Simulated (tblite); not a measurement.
**Run report: C6H9FO2, geometry relaxation (part 1 of 4)**

The run: geometry relaxation of C6H9FO2, SMILES CO[C@@H]1CC[C@@H]1C(=O)F. Method and program: GFN2-xTB geometry optimisation, gas phase (tblite 0.8.0).

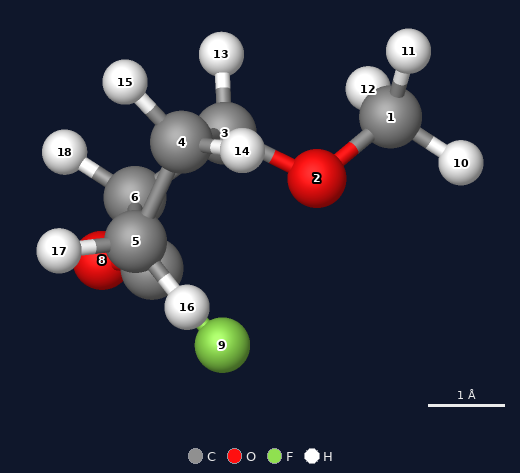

Fig. 1: The structure as given in the input (ball-and-stick view, seen at a tilt; atoms are numbered from 1 in the order of the input). Bond lengths as drawn: C–C 1.46 to 1.55 Å, C–F 1.38 Å, C–H 1.09 to 1.12 Å and C–O 1.23 to 1.40 Å.

**Input**
```
{"job": {"kind": "relax", "xc": "GFN2-xTB", "basis": "xTB"}, "charge": 0, "multiplicity": 1}
C      2.197200    -0.853100     0.687700
O      0.964600    -0.203700     0.781200
C      0.395300     0.111000    -0.420300
C     -0.037000     1.590300    -0.551700
C     -1.359500     1.161600     0.064700
C     -1.094800    -0.209100    -0.526000
C     -1.572300    -1.354200     0.248600
O     -2.091600    -2.299900    -0.334500
F     -1.470500    -1.448900     1.624500
H      2.544500    -1.054200     1.728900
H      2.966400    -0.194500     0.210200
H      2.130000    -1.815800     0.120100
H      0.982500    -0.190400    -1.302100
H      0.573400     2.222100     0.097400
H     -0.116400     1.888300    -1.618200
H     -1.356100     1.209200     1.181700
H     -2.200900     1.706300    -0.419000
H     -1.463400    -0.258700    -1.584900
```

The first line tells a small driver script what to run in tblite; the rest is the geometry in Å.

Hardware: 1 CPU thread, shared host.

Launched with:
```bash
OMP_NUM_THREADS=1 python <driver script> task.json out
```

**Log**
```
step      E/eV     max force
  0    -823.22344    4.112
  1    -823.42585    5.711
  2    -823.63012    1.057
  3    -823.71715    1.111
  4    -823.78346    0.539
  5    -823.79923    0.326
  6    -823.81353    0.301
  7    -823.82027    0.270
  8    -823.82553    0.149
  9    -823.82811    0.130
 10    -823.82989    0.116
 11    -823.83166    0.124
 12    -823.83427    0.145
 13    -823.83750    0.147
 14    -823.84051    0.117
 15    -823.84266    0.098
 16    -823.84449    0.088
 17    -823.84653    0.125
 18    -823.84911    0.134
 19    -823.85216    0.145
 20    -823.85531    0.128
 21    -823.85833    0.122
 22    -823.86118    0.135
 23    -823.86377    0.134
 24    -823.86588    0.110
 25    -823.86761    0.086
 26    -823.86936    0.113
 27    -823.87133    0.132
 28    -823.87358    0.139
 29    -823.87602    0.163
 30    -823.87867    0.144
 31    -823.88207    0.131
 32    -823.88728    0.166
 33    -823.89425    0.344
 34    -823.89832    0.375
 35    -823.89689    0.939
 36    -823.90517    0.207
 37    -823.91043    0.189
 38    -823.91304    0.142
 39    -823.91577    0.532
 40    -823.91865    0.127
 41    -823.92011    0.065
 42    -823.92185    0.069
 43    -823.92291    0.072
 44    -823.92424    0.099
 45    -823.92540    0.113
 46    -823.92644    0.124
 47    -823.92744    0.117
 48    -823.92885    0.111
 49    -823.93091    0.103
 50    -823.93332    0.112
 51    -823.93496    0.271
 52    -823.92444    0.848
 53    -823.93697    0.102
 54    -823.93791    0.090
 55    -823.94072    0.347
 56    -823.94235    0.092
 57    -823.94371    0.069
 58    -823.94725    0.156
 59    -823.94916    0.237
 60    -823.95197    0.128
 61    -823.95285    0.286
 62    -823.95699    0.170
 63    -823.95903    0.108
 64    -823.96197    0.121
 65    -823.96360    0.120
 66    -823.96565    0.092
 67    -823.96721    0.161
 68    -823.96838    0.102
 69    -823.96967    0.104
 70    -823.97207    0.102
 71    -823.97365    0.091
 72    -823.97612    0.106
 73    -823.97780    0.130
 74    -823.97994    0.136
 75    -823.98279    0.177
 76    -823.98656    0.142
 77    -823.98960    0.136
 78    -823.99199    0.127
 79    -823.99393    0.132
 80    -823.99640    0.101
 81    -823.99963    0.115
 82    -824.00162    0.124
 83    -824.00384    0.139
 84    -824.00597    0.146
 85    -824.00779    0.111
 86    -824.00941    0.107
 87    -824.01072    0.113
 88    -824.01229    0.090
 89    -824.01333    0.092
 90    -824.01516    0.107
 91    -824.01693    0.145
 92    -824.01867    0.162
 93    -824.02017    0.173
 94    -824.02179    0.181
 95    -824.02371    0.140
 96    -824.02559    0.115
 97    -824.02707    0.093
 98    -824.02828    0.109
 99    -824.02963    0.113
100    -824.03152    0.117
101    -824.03389    0.102
102    -824.03602    0.222
103    -824.03787    0.108
104    -824.03980    0.110
105    -824.04159    0.098
106    -824.04275    0.085
107    -824.04386    0.124
108    -824.04468    0.063
109    -824.04569    0.072
110    -824.04683    0.080
111    -824.04783    0.068
112    -824.04859    0.062
113    -824.04938    0.059
114    -824.04996    0.080
115    -824.05052    0.038
116    -824.05082    0.086
117    -824.05101    0.027
118    -824.05114    0.031
119    -824.05128    0.027
120    -824.05136    0.028
121    -824.05144    0.030
122    -824.05152    0.028
123    -824.05161    0.020
124    -824.05169    0.018
125    -824.05177    0.019
126    -824.05185    0.021
127    -824.05195    0.024
128    -824.05209    0.036
129    -824.05232    0.037
130    -824.05260    0.058
131    -824.05289    0.034
132    -824.05306    0.046
133    -824.05316    0.052
134    -824.05322    0.030
135    -824.05333    0.018
136    -824.05342    0.023
137    -824.05351    0.024
138    -824.05357    0.021
139    -824.05361    0.015
140    -824.05366    0.022
141    -824.05369    0.022
142    -824.05371    0.021
143    -824.05372    0.018
144    -824.05373    0.018
145    -824.05375    0.016
146    -824.05377    0.013
147    -824.05378    0.010
148    -824.05378    0.009
```

**Trajectory as extended XYZ (Å, eV, eV/Å), 45 of the 149 frames kept, from step=0 to step=148**
```
18
Properties=species:S:1:pos:R:3:forces:R:3 step=0 energy=-823.22344
C     2.1972   -0.8531    0.6877    0.9960  -0.3110   0.2730
O     0.9646   -0.2037    0.7812    0.3180  -0.2330   0.6560
C     0.3953    0.1110   -0.4203    0.4400   0.7860  -2.1980
C    -0.0370    1.5903   -0.5517    1.0310   0.2880   0.7450
C    -1.3595    1.1616    0.0647   -1.0670   1.5830  -0.4130
C    -1.0948   -0.2091   -0.5260   -0.8700  -0.3090   0.7130
C    -1.5723   -1.3542    0.2486   -1.7920  -3.4400  -1.3640
O    -2.0916   -2.2999   -0.3345    0.9570   1.5350   1.7370
F    -1.4705   -1.4489    1.6245    0.1570   0.6800  -1.4090
H     2.5445   -1.0542    1.7289   -0.3790   0.0510  -0.7240
H     2.9664   -0.1945    0.2102   -0.4440  -0.4230   0.1440
H     2.1300   -1.8158    0.1201    0.0390   0.6090   0.3800
H     0.9825   -0.1904   -1.3021    0.1390  -0.4640   0.3060
H     0.5734    2.2221    0.0974   -0.0610   0.4070  -0.5690
H    -0.1164    1.8883   -1.6182    0.1710   0.0770   0.9370
H    -1.3561    1.2092    1.1817   -0.1260  -0.1090  -1.0920
H    -2.2009    1.7063   -0.4190    0.1060  -0.4060   0.8800
H    -1.4634   -0.2587   -1.5849    0.3850  -0.3190   0.9980
18
Properties=species:S:1:pos:R:3:forces:R:3 step=3 energy=-823.71715
C     2.2207   -0.8589    0.6929   -0.1780   0.1220  -0.0930
O     0.9753   -0.2102    0.7816    0.0080   0.0560  -0.3110
C     0.3998    0.1332   -0.4614    0.1740  -0.2990   0.1440
C    -0.0161    1.5967   -0.5332    0.0990   0.2360   0.2510
C    -1.3702    1.2002    0.0516   -0.0240   0.0480  -0.2430
C    -1.1182   -0.2082   -0.4978    0.0130  -0.0570   0.0780
C    -1.5967   -1.4002    0.2303   -0.5160  -0.7330  -0.6570
O    -2.1030   -2.3330   -0.3135    0.1210  -0.0220   0.4540
F    -1.4634   -1.4204    1.5749    0.1080   0.3150  -0.2410
H     2.5340   -1.0556    1.7108    0.0010  -0.0880   0.1390
H     2.9548   -0.2085    0.2131    0.1530   0.0000  -0.0910
H     2.1332   -1.7956    0.1341    0.0800  -0.0560   0.0220
H     0.9977   -0.2161   -1.3038    0.0560  -0.2820   0.0110
H     0.5812    2.2495    0.0815    0.1960   0.4180  -0.1250
H    -0.1067    1.8963   -1.5770    0.1580   0.3010   0.2260
H    -1.3643    1.2079    1.1390   -0.1240   0.1010  -0.1080
H    -2.2165    1.7034   -0.3910   -0.3540   0.1450   0.2490
H    -1.4503   -0.2742   -1.5438    0.0280  -0.2040   0.2950
18
Properties=species:S:1:pos:R:3:forces:R:3 step=7 energy=-823.82027
C     2.2225   -0.8548    0.6892    0.1020  -0.0660  -0.0220
O     0.9817   -0.2075    0.7699    0.0580  -0.0290   0.0120
C     0.4044    0.1246   -0.4607   -0.0660   0.1000   0.0360
C    -0.0034    1.6099   -0.5152   -0.0860   0.0200  -0.0430
C    -1.3784    1.2045    0.0381    0.0490  -0.0110   0.0230
C    -1.1212   -0.2197   -0.4978   -0.1140   0.0500  -0.0770
C    -1.6232   -1.4302    0.1979    0.1640   0.1440   0.1590
O    -2.1165   -2.3889   -0.2881   -0.0370  -0.1170   0.0070
F    -1.4536   -1.3828    1.5436   -0.0420   0.0510  -0.0120
H     2.5272   -1.0614    1.7145   -0.0130   0.0200  -0.0450
H     2.9714   -0.2133    0.2048   -0.0030  -0.0800   0.0410
H     2.1444   -1.8010    0.1375    0.0430   0.0360   0.0280
H     0.9991   -0.2529   -1.2999   -0.0660  -0.0520   0.0390
H     0.6030    2.3000    0.0691   -0.0910  -0.0890  -0.0170
H    -0.0814    1.9407   -1.5494    0.0870   0.1230   0.0530
H    -1.3823    1.2213    1.1251   -0.0440  -0.0160  -0.0130
H    -2.2533    1.7178   -0.3594    0.0650  -0.0530   0.0430
H    -1.4492   -0.2998   -1.5308   -0.0080  -0.0310  -0.2110
18
Properties=species:S:1:pos:R:3:forces:R:3 step=10 energy=-823.82989
C     2.2290   -0.8588    0.6869   -0.0410   0.0120   0.0000
O     0.9865   -0.2085    0.7700   -0.0230   0.0060  -0.0610
C     0.3998    0.1281   -0.4584   -0.0100  -0.0350  -0.0380
C    -0.0082    1.6130   -0.5158    0.0010  -0.0140   0.0090
C    -1.3797    1.2019    0.0378   -0.0220   0.0160  -0.0430
C    -1.1289   -0.2200   -0.5095    0.0080   0.0190   0.0170
C    -1.6191   -1.4292    0.2001   -0.0410  -0.0050  -0.0390
O    -2.1132   -2.3959   -0.2765    0.0820   0.0540   0.0590
F    -1.4557   -1.3707    1.5431    0.0030   0.0860   0.0290
H     2.5261   -1.0608    1.7133    0.0250  -0.0090   0.0070
H     2.9784   -0.2202    0.2058    0.0330  -0.0260   0.0020
H     2.1512   -1.8036    0.1380    0.0220  -0.0220  -0.0070
H     0.9890   -0.2624   -1.2935   -0.0120  -0.0010  -0.0310
H     0.5975    2.2993    0.0689   -0.0450  -0.0480   0.0960
H    -0.0685    1.9630   -1.5444   -0.0010   0.0250   0.0190
H    -1.3891    1.2215    1.1258    0.0100  -0.0760  -0.0490
H    -2.2535    1.7161   -0.3514   -0.0350   0.0110  -0.0330
H    -1.4503   -0.3066   -1.5518    0.0450   0.0090   0.0620
18
Properties=species:S:1:pos:R:3:forces:R:3 step=13 energy=-823.83750
C     2.2294   -0.8620    0.6843    0.0260  -0.0120  -0.0090
O     0.9874   -0.2096    0.7579   -0.0060  -0.0090   0.0860
C     0.3929    0.1271   -0.4649    0.0640  -0.0230  -0.0410
C    -0.0136    1.6131   -0.5153    0.0720   0.0180   0.0240
C    -1.3845    1.2034    0.0283   -0.0970  -0.0550  -0.0190
C    -1.1363   -0.2149   -0.5155    0.0910  -0.1010  -0.0240
C    -1.6167   -1.4196    0.2031   -0.0380   0.0260   0.0660
O    -2.0966   -2.3990   -0.2579    0.0350  -0.0410  -0.0080
F    -1.4582   -1.3396    1.5478   -0.0030   0.0830   0.0130
H     2.5293   -1.0617    1.7115   -0.0480   0.0000  -0.0020
H     2.9896   -0.2335    0.2085    0.0090   0.0480  -0.0350
H     2.1618   -1.8084    0.1383   -0.0330  -0.0470  -0.0150
H     0.9779   -0.2711   -1.2970    0.0080   0.0270  -0.1110
H     0.5809    2.2849    0.0915    0.0560   0.0290   0.1330
H    -0.0571    1.9878   -1.5344   -0.0250  -0.0080  -0.0390
H    -1.3931    1.2036    1.1142    0.0020  -0.0010   0.0420
H    -2.2602    1.7160   -0.3526   -0.0750   0.0600  -0.0710
H    -1.4416   -0.3103   -1.5594   -0.0370   0.0060   0.0110
18
Properties=species:S:1:pos:R:3:forces:R:3 step=17 energy=-823.84653
C     2.2345   -0.8684    0.6785   -0.0140  -0.0050  -0.0150
O     0.9914   -0.2151    0.7497    0.0100  -0.0160  -0.0920
C     0.3958    0.1259   -0.4749   -0.0190   0.0270   0.0070
C    -0.0132    1.6163   -0.5076   -0.0230  -0.0170   0.0440
C    -1.3974    1.1979    0.0145    0.0830   0.0180   0.0110
C    -1.1332   -0.2195   -0.5267   -0.0290   0.0460  -0.0100
C    -1.6150   -1.4094    0.2142    0.0680  -0.0410  -0.0460
O    -2.0705   -2.4080   -0.2313    0.0140   0.0000   0.0840
F    -1.4657   -1.2877    1.5563   -0.0610   0.0150   0.0090
H     2.5237   -1.0633    1.7092   -0.0080  -0.0140   0.0030
H     2.9996   -0.2407    0.2054   -0.0460   0.0080  -0.0190
H     2.1664   -1.8192    0.1371   -0.0210   0.0110  -0.0050
H     0.9679   -0.2728   -1.3198    0.0270   0.0940   0.0270
H     0.5695    2.2690    0.1379   -0.0020  -0.0240  -0.0350
H    -0.0463    2.0131   -1.5220    0.0260  -0.0250   0.0910
H    -1.4014    1.1847    1.1028   -0.0710   0.0480  -0.0340
H    -2.2745    1.7207   -0.3660    0.0980  -0.0760  -0.0120
H    -1.4401   -0.3170   -1.5690   -0.0310  -0.0500  -0.0070
18
Properties=species:S:1:pos:R:3:forces:R:3 step=20 energy=-823.85531
C     2.2397   -0.8776    0.6685   -0.1090   0.0250  -0.0090
O     0.9972   -0.2256    0.7319   -0.1170   0.0210  -0.0110
C     0.4006    0.1307   -0.4862   -0.0720  -0.0410  -0.0400
C    -0.0118    1.6181   -0.4882    0.0330  -0.0290  -0.0140
C    -1.3992    1.1919    0.0038   -0.0050  -0.0100   0.0170
C    -1.1299   -0.2231   -0.5415   -0.0040  -0.0190   0.0350
C    -1.5992   -1.4044    0.2244   -0.0710  -0.0180  -0.0200
O    -2.0416   -2.4221   -0.1904    0.0920   0.0530   0.0580
F    -1.4877   -1.2307    1.5665   -0.0180  -0.0140  -0.0250
H     2.5115   -1.0674    1.7056    0.0610  -0.0100  -0.0420
H     2.9973   -0.2420    0.1954    0.0180  -0.0680  -0.0040
H     2.1627   -1.8297    0.1336    0.0620  -0.0160  -0.0450
H     0.9663   -0.2493   -1.3444    0.0630   0.0860   0.0700
H     0.5634    2.2504    0.1825    0.0070   0.0170  -0.0540
H    -0.0321    2.0300   -1.4937    0.0450   0.0660   0.0180
H    -1.4259    1.1795    1.0897   -0.0700   0.0100   0.0350
H    -2.2701    1.7121   -0.3879    0.0420  -0.0230  -0.0520
H    -1.4501   -0.3344   -1.5812    0.0420  -0.0300   0.0830
18
Properties=species:S:1:pos:R:3:forces:R:3 step=24 energy=-823.86588
C     2.2290   -0.8886    0.6518    0.0520  -0.0460  -0.0120
O     0.9852   -0.2417    0.7104    0.0390  -0.0800   0.0640
C     0.3961    0.1328   -0.5042    0.0530   0.0390   0.0720
C    -0.0086    1.6183   -0.4665   -0.0420   0.0440  -0.0070
C    -1.4052    1.1833   -0.0087   -0.0440   0.0410  -0.0270
C    -1.1287   -0.2300   -0.5533   -0.0040   0.0230   0.0280
C    -1.5877   -1.3930    0.2439    0.0350   0.0100   0.0660
O    -1.9852   -2.4426   -0.1288    0.0220  -0.0590  -0.0570
F    -1.5216   -1.1531    1.5781   -0.0250  -0.0310   0.0640
H     2.5070   -1.0744    1.6883    0.0080  -0.0110  -0.0250
H     2.9964   -0.2612    0.1820   -0.0430   0.0030  -0.0210
H     2.1713   -1.8451    0.1198   -0.0230   0.0080  -0.0310
H     0.9781   -0.2058   -1.3660    0.0260  -0.0390   0.0230
H     0.5562    2.2267    0.2337    0.0270  -0.0020  -0.0070
H    -0.0018    2.0736   -1.4524   -0.0100   0.0380  -0.0280
H    -1.4746    1.1724    1.0767   -0.0230   0.0160  -0.0310
H    -2.2605    1.6995   -0.4312   -0.0500   0.0480  -0.0630
H    -1.4544   -0.3648   -1.5851    0.0000  -0.0020  -0.0080
18
Properties=species:S:1:pos:R:3:forces:R:3 step=27 energy=-823.87133
C     2.2272   -0.8972    0.6446    0.0210  -0.0090  -0.0030
O     0.9808   -0.2579    0.7157    0.0250   0.0290  -0.0600
C     0.4002    0.1372   -0.4988   -0.0600  -0.0090   0.0110
C    -0.0104    1.6234   -0.4613    0.0270  -0.0080   0.0240
C    -1.4128    1.1870   -0.0143    0.0260   0.0400  -0.0540
C    -1.1268   -0.2303   -0.5485   -0.0070   0.0350   0.0040
C    -1.5831   -1.3934    0.2572    0.0590  -0.0220  -0.0450
O    -1.9605   -2.4507   -0.1192    0.0530   0.0550   0.0320
F    -1.5374   -1.1443    1.5903   -0.0360  -0.0420   0.0080
H     2.5107   -1.0800    1.6776    0.0470  -0.0650   0.0420
H     2.9869   -0.2660    0.1725    0.0020   0.0530  -0.0450
H     2.1702   -1.8490    0.1070   -0.0260  -0.0410  -0.0260
H     0.9921   -0.1906   -1.3626   -0.0700  -0.0410   0.1040
H     0.5625    2.2235    0.2403   -0.0430   0.0240   0.0220
H     0.0047    2.0888   -1.4456   -0.0160  -0.0450   0.0430
H    -1.4970    1.1789    1.0715   -0.0290   0.0490  -0.0910
H    -2.2607    1.7020   -0.4587    0.0020  -0.0020   0.0090
H    -1.4551   -0.3751   -1.5794    0.0260  -0.0020   0.0260
```

Cost: the GFN2-xTB geometry optimisation behind this (18 atoms in its input) took 0.77 s on one thread of Arm Neoverse V2, with a peak memory of 0.18 GiB. The machine was shared with other jobs.
